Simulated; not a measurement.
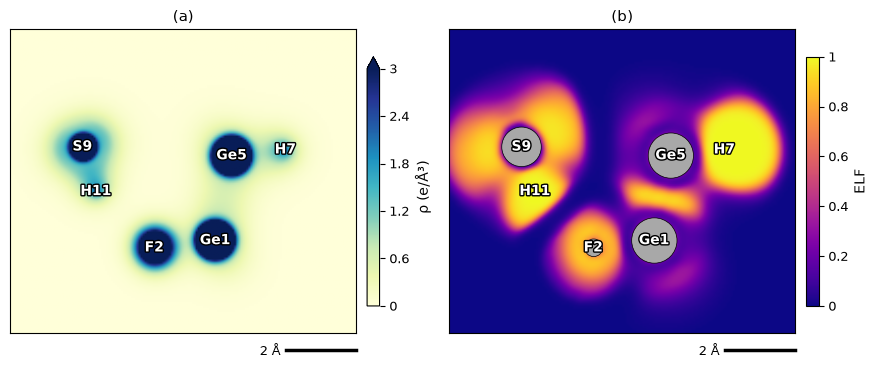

Figure. FGe₂H₅···H₂S. (a) total electron density; (b) electron localisation function on the plane of atoms Ge1, Ge5 and H7. Grey discs cover the atomic cores in the ELF map.

Theory: RHF/def2-SVP.

Input

```
crystal:
  periodic: [false, false, false]
  atoms:
    - { symbol: Ge, position_ang: [-0.130289, 0.10869, -0.158819] }
    - { symbol: F, position_ang: [-0.244132, 0.048651, 1.551937] }
    - { symbol: H, position_ang: [1.362397, 0.137364, -0.487685] }
    - { symbol: H, position_ang: [-0.76207, 1.462253, -0.517603] }
    - { symbol: Ge, position_ang: [-1.369683, -1.787043, -1.110126] }
    - { symbol: H, position_ang: [-2.032088, -2.578056, 0.022707] }
    - { symbol: H, position_ang: [-2.464502, -1.257723, -2.049777] }
    - { symbol: H, position_ang: [-0.434964, -2.698371, -1.910048] }
    - { symbol: S, position_ang: [1.480886, -2.574383, 1.319628] }
    - { symbol: H, position_ang: [0.708411, -3.609531, 1.677613] }
    - { symbol: H, position_ang: [0.851634, -1.67555, 2.138073] }
basis:
  gaussian: { orbitals: def2-SVP }
hamiltonian:
  xc: hf
relax:
  f_tol: 0.03
  max_steps: 50
output:
  orbitals: {}
```

Launched as:

```sh
dft run input.yaml --threads 4 --pin off --max-ram 5120MiB --backend cpu --events-out ev --progress --plain --runs-dir out
```

The fields are those of the run's last geometry, not of the input's.

> What does the map show?

The plane passes through Ge, F, H and S nuclei. F2···H11 (2.31 Å): the density falls to about 0.07 e/Å³ on the way; the ELF dips to about 0 between them: a non-bonded, intermolecular contact. Ge–F (1.75 Å): ρ is about 0.86 e/Å³ halfway; the ELF peaks at about 0.85 in the valence shell of F, 0.5 Å from its nucleus, and is about 0.20 at the midpoint. Ge–Ge (2.46 Å): ρ at the midpoint is about 0.59 e/Å³; the ELF peaks at about 0.90 between the atoms: a shared electron pair. S–H (1.34 Å): ρ is about 1.5 e/Å³ halfway; the ELF climbs to about 1 towards the hydrogen, as it does in any bond to H. Ge–H (1.54 Å): the density is about 1 e/Å³ at the midpoint; the ELF climbs to about 1 towards the hydrogen. The ELF also peaks beside F2 and S9, away from the bonds: lone-pair regions.

Timing: the run behind this (11 atoms in its input) took 33 s on 4 threads of Intel Xeon 6975P-C (Granite Rapids), with a peak memory of 0.39 GiB. The host was shared, and the program was a development build.
